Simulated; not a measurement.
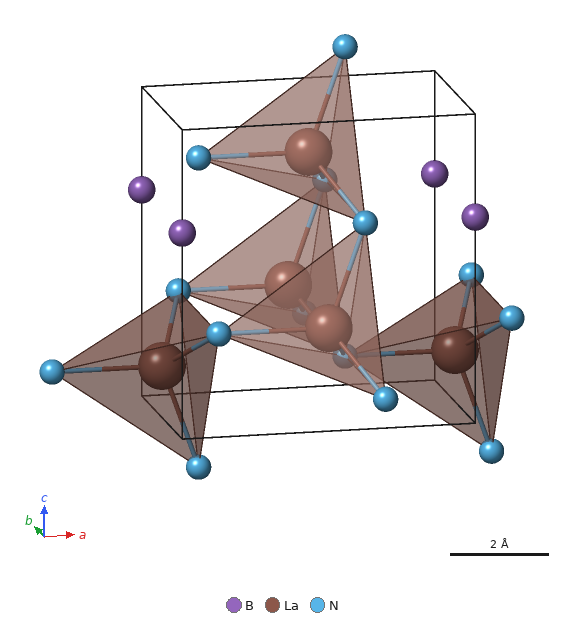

The input geometry (polyhedral view of the cell of the calculation, seen slightly off an axis; polyhedra are completed across the faces of the cell).

**Geometry relaxation, with input and output: La3BN4 (part 1 of 3)**

- system: La3BN4 (8 atoms in the cell)
- method: DFT, PBE, plane waves, PAW

The structure was built on a prototype by a generator; it need not be a known phase. The run did not end well.

Input
```yaml
crystal:
  lattice:
    - [6.1841592293, 0.0, 0.0]
    - [0.0, 3.786992792, 0.0]
    - [0.0, 0.0, 6.5592639236]
  atoms:
    - { symbol: B, position: [0.0, 0.0, 0.6666666667] }
    - { symbol: La, position: [0.0, 0.5, 0.1666666667] }
    - { symbol: La, position: [0.5, 0.5, 0.8333333333] }
    - { symbol: La, position: [0.5, 0.0, 0.3333333333] }
    - { symbol: "N", position: [0.625, 0.0, 0.6666666667] }
    - { symbol: "N", position: [0.625, 0.5, 0.1666666667] }
    - { symbol: "N", position: [0.125, 0.5, 0.8333333333] }
    - { symbol: "N", position: [0.125, 0.0, 0.3333333333] }
kpoints:
  mp_grid: { grid: [4, 6, 4] }
hamiltonian:
  xc: pbe
scf:
  occupations: { method: fermi_dirac, width: 0.02 }
relax:
  f_tol: 0.005
  cell: {}
output:
  write_density: true
  write_potential: true
  elf: true
  volumetric_format: npy
```

Launched with:
```bash
dft run input.yaml --threads 4 --pin off --max-ram 6451MiB --backend cpu --events-out ev --progress --plain --runs-dir out
```

Output
```
Engine: dft, aarch64-unknown-linux-gnu
Pseudopotentials: kind: paw
Pseudopotential: B, paw, valence charge 3, recommended cutoff 420 eV (normal), B.paw
Pseudopotential: La, paw, valence charge 11, recommended cutoff 420 eV (normal), La.paw
Pseudopotential: N, paw, valence charge 5, recommended cutoff 420 eV (normal), N.paw
Functional definition: PBE
  parameter kappa = 0.804
  parameter beta = 0.06672455060314922
  exchange = pbe_x(kappa = kappa, mu = beta*pi^2/3)
  correlation = pbe_c(beta = beta)
Crystal: 8 atoms, lattice volume = 153.614 Å³
Basis set: ecut = 420 eV, 3025 PW (Γ), exchange–correlation on 90×54×90 points (8 copies of the dense FFT grid, shifted against one another)
Bands: 36, of which v1, the nominal top of the filled ones, is band 28 counted from 1 (27 counted from 0)
Symmetry: 2 space group operations
Space group: Pm (ITA 6), of the structure as read, at distance tolerance 5.4e-5 Å
k-points: 40 of 96 (time reversal used)
Non-local potential: B, projectors of the file, l = 0: 2, l = 1: 2, l = 2: 1
Non-local potential: La, projectors of the file, l = 0: 3, l = 1: 2, l = 2: 2, l = 3: 3
Non-local potential: N, projectors of the file, l = 0: 2, l = 1: 2, l = 2: 1
PAW form: soft (Blöchl's): semilocal exchange-correlation on the pseudo side does not see the compensation charge
PAW one-centre angular grid: B, 110 points (default); XC on 64 Gauss nodes
PAW one-centre angular grid: La, 590 points (default); XC on 64 Gauss nodes
PAW one-centre angular grid: N, 110 points (default); XC on 64 Gauss nodes
Initial density: superposition of atomic densities (neutral atoms: chi_scale 0, normalization atom), corrected by the library's trained network
Initial wavefunctions: pseudopotential atomic-orbital guess
Functional: x = pbe(κ = 0.804, μ = 0.2195149727645171), c = pbe(β = 0.06672455060314922)
SCF iter   1: F=—  HF=-20443.053510 eV  |F-HF|=—  |Δ(HF+E_count)|=         —  Δρ=6.62e-3  dr2=1.04e-1  ethr=1.77e-3  ⟨swp⟩=7.3  Hψ=6828  notcnv=0  defer=2
preconditioner: auto → Resta (q_TF=auto, 2.306 Å⁻¹)  ε∞=4.8  [insulator: Δε(μ)=0.083 eV  Ē_g=10.820 eV  σ=0.020 eV  W_gap=0.61  n_scr=38 (ndim 8)  ℏωp=21.2 eV  f_vac=0.005  D(μ)=0.92/eV (n_scr^D=4)  ε∞_Penn≈4.8]
SCF iter   2: F=—  HF=-20443.034501 eV  |F-HF|=—  |Δ(HF+E_count)|=   1.90e-2  Δρ=3.03e-3  dr2=1.81e-2  ethr=1.86e-4  ⟨swp⟩=3.6  Hψ=2955  notcnv=0  defer=76
SCF iter   3: F=—  HF=-20443.033576 eV  |F-HF|=—  |Δ(HF+E_count)|=   9.25e-4  Δρ=8.47e-4  dr2=1.69e-3  ethr=3.24e-5  ⟨swp⟩=3.6  Hψ=2563  notcnv=0  defer=76
SCF iter   4: F=—  HF=-20443.033829 eV  |F-HF|=—  |Δ(HF+E_count)|=   2.54e-4  Δρ=2.65e-4  dr2=1.78e-4  ethr=3.02e-6  ⟨swp⟩=2.0  Hψ=2127  notcnv=0  defer=76
SCF iter   5: F=—  HF=-20443.033909 eV  |F-HF|=—  |Δ(HF+E_count)|=   8.00e-5  Δρ=1.05e-4  dr2=2.57e-5  ethr=3.17e-7  ⟨swp⟩=2.5  Hψ=2237  notcnv=0  defer=76
SCF iter   6: F=—  HF=-20443.033910 eV  |F-HF|=—  |Δ(HF+E_count)|=   6.72e-7  Δρ=3.82e-5  dr2=2.89e-6  ethr=4.59e-8  ⟨swp⟩=2.0  Hψ=1991  notcnv=0  defer=76
SCF iter   7: F=—  HF=-20443.033911 eV  |F-HF|=—  |Δ(HF+E_count)|=   1.19e-6  Δρ=1.10e-5  dr2=3.02e-7  ethr=5.16e-9  ⟨swp⟩=2.0  Hψ=2026  notcnv=0  defer=76
SCF iter   8: F=-20443.033911 eV  HF=-20443.033911 eV  |F-HF|=1.11e-8  |Δ(HF+E_count)|=   1.49e-7  Δρ=3.30e-6  dr2=2.36e-8  ethr=1.79e-10  ⟨swp⟩=8.6  Hψ=9475  notcnv=0
SCF 1 converged in 8 iterations: F = -20443.033911 eV  dr2 = 2.36e-8
  greatest PAW one-centre occupation: 0.973 electrons in one spin orbital (limit 2), on the La atom at site 1 (counted from 0), in its partial waves of l = 0
relax step   1: F+E_penalty+E_count = -20443.03391125 eV  Δ(F+E_penalty+E_count) = +0.000e0 eV  max|allowed force component| = 2.683e0 eV/Å  Δτ_max = 0.0000 Å  P = +3.047 GPa  Ω = 153.614 Å³  (8 SCF iters, dr2 threshold 1.00e-7 eV, accepted)
Crystal: 8 atoms, lattice volume = 155.185 Å³
Basis set: ecut = 420 eV, 3039 PW (Γ), exchange–correlation on 90×54×90 points (8 copies of the dense FFT grid, shifted against one another)
Initial density: handed on by an earlier stage of this run
Initial wavefunctions: those handed on with the density
iter 1 solved again at ethr=1.14e-3 eV; its pass at ethr=3.10e-3 eV (dr2=6.41e-1 eV) is discarded
SCF iter   1: F=—  HF=-20444.625971 eV  |F-HF|=—  |Δ(HF+E_count)|=         —  Δρ=2.26e-2  dr2=6.56e-1  ethr=1.14e-3  ⟨swp⟩=1.9  Hψ=9363  notcnv=0
preconditioner: auto → Resta (q_TF=auto, 2.302 Å⁻¹)  ε∞=4.7  [insulator: Δε(μ)=0.052 eV  Ē_g=10.984 eV  σ=0.020 eV  W_gap=0.57  n_scr=38 (ndim 8)  ℏωp=21.1 eV  f_vac=0.009  D(μ)=0.37/eV (n_scr^D=0)  ε∞_Penn≈4.7]
SCF iter   2: F=—  HF=-20444.541119 eV  |F-HF|=—  |Δ(HF+E_count)|=   8.49e-2  Δρ=9.31e-3  dr2=6.53e-2  ethr=1.14e-3  ⟨swp⟩=4.7  Hψ=2680  notcnv=0  defer=2
SCF iter   3: F=—  HF=-20444.543590 eV  |F-HF|=—  |Δ(HF+E_count)|=   2.47e-3  Δρ=3.12e-3  dr2=7.40e-3  ethr=1.17e-4  ⟨swp⟩=4.0  Hψ=2514  notcnv=0  defer=61
SCF iter   4: F=—  HF=-20444.544842 eV  |F-HF|=—  |Δ(HF+E_count)|=   1.25e-3  Δρ=6.49e-4  dr2=7.61e-4  ethr=1.32e-5  ⟨swp⟩=2.6  Hψ=2162  notcnv=0  defer=83
SCF iter   5: F=—  HF=-20444.544919 eV  |F-HF|=—  |Δ(HF+E_count)|=   7.62e-5  Δρ=2.42e-4  dr2=1.01e-4  ethr=1.36e-6  ⟨swp⟩=2.0  Hψ=2150  notcnv=0  defer=90
SCF iter   6: F=—  HF=-20444.544947 eV  |F-HF|=—  |Δ(HF+E_count)|=   2.89e-5  Δρ=8.50e-5  dr2=1.23e-5  ethr=1.81e-7  ⟨swp⟩=2.0  Hψ=2346  notcnv=0  defer=90
SCF iter   7: F=—  HF=-20444.544956 eV  |F-HF|=—  |Δ(HF+E_count)|=   8.53e-6  Δρ=1.98e-5  dr2=8.13e-7  ethr=2.19e-8  ⟨swp⟩=2.1  Hψ=1950  notcnv=0  defer=90
SCF iter   8: F=-20444.544957 eV  HF=-20444.544957 eV  |F-HF|=3.07e-9  |Δ(HF+E_count)|=   7.41e-7  Δρ=8.02e-6  dr2=1.17e-7  ethr=1.43e-9  ⟨swp⟩=8.7  Hψ=9488  notcnv=0
SCF 2 converged in 8 iterations: F = -20444.544957 eV  dr2 = 1.17e-7
  greatest PAW one-centre occupation: 0.972 electrons in one spin orbital (limit 2), on the La atom at site 2 (counted from 0), in its partial waves of l = 0
relax step   2: F+E_penalty+E_count = -20444.54495671 eV  Δ(F+E_penalty+E_count) = -1.511e0 eV  max|allowed force component| = 2.626e0 eV/Å  Δτ_max = 0.1949 Å  P = -3.456 GPa  Ω = 155.185 Å³  energy of the carried Pulay correction = -2.410e-3 eV  (8 SCF iters, dr2 threshold 8.00e-7 eV, accepted)
[... from here on the SCF iterations and repeated set-up lines of each step are left out, up to the last step ...]
SCF 3 converged in 9 iterations: F = -20446.077983 eV  dr2 = 1.69e-7
relax step   3: F+E_penalty+E_count = -20446.07798339 eV  Δ(F+E_penalty+E_count) = -1.533e0 eV  max|allowed force component| = 2.928e0 eV/Å  Δτ_max = 0.1953 Å  P = -5.594 GPa  Ω = 151.266 Å³  energy of the carried Pulay correction = +3.649e-3 eV  (9 SCF iters, dr2 threshold 8.00e-7 eV, accepted)
SCF 4 converged in 11 iterations: F = -20447.485800 eV  dr2 = 1.79e-7
relax step   4: F+E_penalty+E_count = -20447.48579971 eV  Δ(F+E_penalty+E_count) = -1.408e0 eV  max|allowed force component| = 1.899e0 eV/Å  Δτ_max = 0.1951 Å  P = -4.399 GPa  Ω = 146.904 Å³  energy of the carried Pulay correction = +1.058e-2 eV  (11 SCF iters, dr2 threshold 8.00e-7 eV, accepted)
SCF 5 converged in 9 iterations: F = -20447.607402 eV  dr2 = 3.06e-7
relax step   5: F+E_penalty+E_count = -20447.60740207 eV  Δ(F+E_penalty+E_count) = -1.216e-1 eV  max|allowed force component| = 5.577e0 eV/Å  Δτ_max = 0.1948 Å  P = +5.148 GPa  Ω = 142.891 Å³  energy of the carried Pulay correction = +1.713e-2 eV  (9 SCF iters, dr2 threshold 8.00e-7 eV, accepted)
SCF 6 converged in 9 iterations: F = -20448.451998 eV  dr2 = 4.83e-7
relax step   6: F+E_penalty+E_count = -20448.45199846 eV  Δ(F+E_penalty+E_count) = -8.446e-1 eV  max|allowed force component| = 1.023e0 eV/Å  Δτ_max = 0.1916 Å  P = +1.326 GPa  Ω = 143.217 Å³  energy of the carried Pulay correction = +1.659e-2 eV  (9 SCF iters, dr2 threshold 8.00e-7 eV, accepted)
SCF 7 converged in 9 iterations: F = -20448.976395 eV  dr2 = 1.78e-7
relax step   7: F+E_penalty+E_count = -20448.97639517 eV  Δ(F+E_penalty+E_count) = -5.244e-1 eV  max|allowed force component| = 1.580e0 eV/Å  Δτ_max = 0.1318 Å  P = +2.125 GPa  Ω = 145.253 Å³  energy of the carried Pulay correction = +1.325e-2 eV  (9 SCF iters, dr2 threshold 8.00e-7 eV, accepted)
SCF 8 converged in 9 iterations: F = -20449.560714 eV  dr2 = 2.42e-7
relax step   8: F+E_penalty+E_count = -20449.56071398 eV  Δ(F+E_penalty+E_count) = -5.843e-1 eV  max|allowed force component| = 1.300e0 eV/Å  Δτ_max = 0.1950 Å  P = +1.857 GPa  Ω = 151.209 Å³  energy of the carried Pulay correction = +3.738e-3 eV  (9 SCF iters, dr2 threshold 8.00e-7 eV, accepted)
SCF 9 converged in 9 iterations: F = -20449.942122 eV  dr2 = 4.49e-7
relax step   9: F+E_penalty+E_count = -20449.94212217 eV  Δ(F+E_penalty+E_count) = -3.814e-1 eV  max|allowed force component| = 7.309e-1 eV/Å  Δτ_max = 0.1937 Å  P = +1.213 GPa  Ω = 157.195 Å³  energy of the carried Pulay correction = -5.458e-3 eV  (9 SCF iters, dr2 threshold 8.00e-7 eV, accepted)
SCF 10 converged in 9 iterations: F = -20450.203613 eV  dr2 = 4.26e-7
relax step  10: F+E_penalty+E_count = -20450.20361284 eV  Δ(F+E_penalty+E_count) = -2.615e-1 eV  max|allowed force component| = 4.594e-1 eV/Å  Δτ_max = 0.2000 Å  P = +0.704 GPa  Ω = 161.562 Å³  energy of the carried Pulay correction = -1.195e-2 eV  (9 SCF iters, dr2 threshold 8.00e-7 eV, accepted)
SCF 11 converged in 9 iterations: F = -20450.362485 eV  dr2 = 3.94e-7
relax step  11: F+E_penalty+E_count = -20450.36248482 eV  Δ(F+E_penalty+E_count) = -1.589e-1 eV  max|allowed force component| = 5.683e-1 eV/Å  Δτ_max = 0.1860 Å  P = +0.009 GPa  Ω = 166.491 Å³  energy of the carried Pulay correction = -1.906e-2 eV  (9 SCF iters, dr2 threshold 8.00e-7 eV, accepted)
SCF 12 converged in 9 iterations: F = -20450.492105 eV  dr2 = 3.26e-7
relax step  12: F+E_penalty+E_count = -20450.49210537 eV  Δ(F+E_penalty+E_count) = -1.296e-1 eV  max|allowed force component| = 5.202e-1 eV/Å  Δτ_max = 0.1964 Å  P = -1.596 GPa  Ω = 167.245 Å³  energy of the carried Pulay correction = -2.013e-2 eV  (9 SCF iters, dr2 threshold 8.00e-7 eV, accepted)
SCF 13 converged in 9 iterations: F = -20450.714476 eV  dr2 = 5.43e-7
relax step  13: F+E_penalty+E_count = -20450.71447613 eV  Δ(F+E_penalty+E_count) = -2.224e-1 eV  max|allowed force component| = 5.150e-1 eV/Å  Δτ_max = 0.1954 Å  P = -0.787 GPa  Ω = 162.561 Å³  energy of the carried Pulay correction = -1.341e-2 eV  (9 SCF iters, dr2 threshold 8.00e-7 eV, accepted)
SCF 14 converged in 9 iterations: F = -20450.863576 eV  dr2 = 2.24e-7
relax step  14: F+E_penalty+E_count = -20450.86357642 eV  Δ(F+E_penalty+E_count) = -1.491e-1 eV  max|allowed force component| = 7.352e-1 eV/Å  Δτ_max = 0.1968 Å  P = +1.705 GPa  Ω = 154.475 Å³  energy of the carried Pulay correction = -1.324e-3 eV  (9 SCF iters, dr2 threshold 8.00e-7 eV, accepted)
SCF 15 converged in 9 iterations: F = -20450.901059 eV  dr2 = 1.03e-7
relax step  15: F+E_penalty+E_count = -20450.90105903 eV  Δ(F+E_penalty+E_count) = -3.748e-2 eV  max|allowed force component| = 5.116e-1 eV/Å  Δτ_max = 0.1216 Å  P = +1.240 GPa  Ω = 154.897 Å³  energy of the carried Pulay correction = -1.970e-3 eV  (9 SCF iters, dr2 threshold 8.00e-7 eV, accepted)
SCF 16 converged in 9 iterations: F = -20450.924690 eV  dr2 = 7.40e-8
relax step  16: F+E_penalty+E_count = -20450.92468993 eV  Δ(F+E_penalty+E_count) = -2.363e-2 eV  max|allowed force component| = 7.732e-1 eV/Å  Δτ_max = 0.1469 Å  P = -0.525 GPa  Ω = 155.294 Å³  energy of the carried Pulay correction = -2.577e-3 eV  (9 SCF iters, dr2 threshold 8.00e-7 eV, accepted)
SCF 17 converged in 8 iterations: F = -20450.946555 eV  dr2 = 3.59e-7
relax step  17: F+E_penalty+E_count = -20450.94655466 eV  Δ(F+E_penalty+E_count) = -2.186e-2 eV  max|allowed force component| = 3.102e-1 eV/Å  Δτ_max = 0.0646 Å  P = +0.181 GPa  Ω = 154.284 Å³  energy of the carried Pulay correction = -1.031e-3 eV  (8 SCF iters, dr2 threshold 8.00e-7 eV, accepted)
SCF 18 converged in 8 iterations: F = -20450.945759 eV  dr2 = 5.78e-7
relax step  18: F+E_penalty+E_count = -20450.94575871 eV  Δ(F+E_penalty+E_count) = +7.960e-4 eV  max|allowed force component| = 3.252e-1 eV/Å  Δτ_max = 0.0914 Å  P = +0.021 GPa  Ω = 154.362 Å³  energy of the carried Pulay correction = -1.151e-3 eV  (8 SCF iters, dr2 threshold 8.00e-7 eV, rejected (line search))
SCF 19 converged in 13 iterations: F = -20450.959871 eV  dr2 = 7.16e-11
relax step  19: F+E_penalty+E_count = -20450.95987063 eV  Δ(F+E_penalty+E_count) = -1.332e-2 eV  max|allowed force component| = 8.336e-2 eV/Å  Δτ_max = 0.0454 Å  P = +0.049 GPa  Ω = 154.617 Å³  energy of the carried Pulay correction = -1.542e-3 eV  (13 SCF iters, accepted)
SCF 20 converged in 6 iterations: F = -20450.960870 eV  dr2 = 1.63e-7
relax step  20: F+E_penalty+E_count = -20450.96086994 eV  Δ(F+E_penalty+E_count) = -9.993e-4 eV  max|allowed force component| = 2.383e-2 eV/Å  Δτ_max = 0.0161 Å  P = +0.007 GPa  Ω = 154.845 Å³  energy of the carried Pulay correction = -1.892e-3 eV  (6 SCF iters, dr2 threshold 4.34e-7 eV, accepted)
SCF 21 converged in 6 iterations: F = -20450.960825 eV  dr2 = 2.23e-8
relax step  21: F+E_penalty+E_count = -20450.96082504 eV  Δ(F+E_penalty+E_count) = +4.490e-5 eV  max|allowed force component| = 8.461e-3 eV/Å  Δτ_max = 0.0035 Å  P = -0.011 GPa  Ω = 154.937 Å³  energy of the carried Pulay correction = -2.032e-3 eV  (6 SCF iters, dr2 threshold 3.55e-8 eV, accepted)
SCF 22 converged in 6 iterations: F = -20450.960882 eV  dr2 = 4.18e-9
relax step  22: F+E_penalty+E_count = -20450.96088174 eV  Δ(F+E_penalty+E_count) = -5.670e-5 eV  max|allowed force component| = 4.120e-3 eV/Å  Δτ_max = 0.0013 Å  P = -0.005 GPa  Ω = 154.910 Å³  energy of the carried Pulay correction = -1.990e-3 eV  (6 SCF iters, dr2 threshold 4.47e-9 eV, accepted)
SCF 23 converged in 11 iterations: F = -20451.151801 eV  dr2 = 9.75e-12
relax step  23: F+E_penalty+E_count = -20451.15180146 eV  Δ(F+E_penalty+E_count) = -1.909e-1 eV  max|allowed force component| = 1.614e-2 eV/Å  Δτ_max = 0.0000 Å  P = +1.222 GPa  Ω = 154.910 Å³  stress off target by 2.90e0 GPa  SCF on the basis re-selected at this cell (its energy is not comparable with the rows above)  (11 SCF iters)
SCF 24 converged in 9 iterations: F = -20451.203544 eV  dr2 = 7.15e-8
relax step  24: F+E_penalty+E_count = -20451.20354352 eV  Δ(F+E_penalty+E_count) = -5.174e-2 eV  max|allowed force component| = 3.367e-1 eV/Å  Δτ_max = 0.1003 Å  P = +0.621 GPa  Ω = 155.709 Å³  energy of the carried Pulay correction = -1.916e-3 eV  (9 SCF iters, dr2 threshold 8.00e-7 eV, accepted)
SCF 25 converged in 8 iterations: F = -20451.220985 eV  dr2 = 1.74e-7
relax step  25: F+E_penalty+E_count = -20451.22098544 eV  Δ(F+E_penalty+E_count) = -1.744e-2 eV  max|allowed force component| = 2.125e-1 eV/Å  Δτ_max = 0.0500 Å  P = -0.536 GPa  Ω = 157.006 Å³  energy of the carried Pulay correction = -4.239e-3 eV  (8 SCF iters, dr2 threshold 8.00e-7 eV, accepted)
SCF 26 converged in 7 iterations: F = -20451.230525 eV  dr2 = 3.80e-7
relax step  26: F+E_penalty+E_count = -20451.23052470 eV  Δ(F+E_penalty+E_count) = -9.539e-3 eV  max|allowed force component| = 2.352e-1 eV/Å  Δτ_max = 0.0339 Å  P = -0.253 GPa  Ω = 155.964 Å³  energy of the carried Pulay correction = -2.583e-3 eV  (7 SCF iters, dr2 threshold 8.00e-7 eV, accepted)
SCF 27 converged in 6 iterations: F = -20451.235473 eV  dr2 = 6.72e-7
```

Time and hardware: the PBE relaxation behind this (8 atoms in its input) was stopped at its time limit after 5.7 min of wall time on 4 threads of Arm Neoverse V1, with a peak memory of 0.56 GiB. The host was shared with other jobs. The program was a development build.
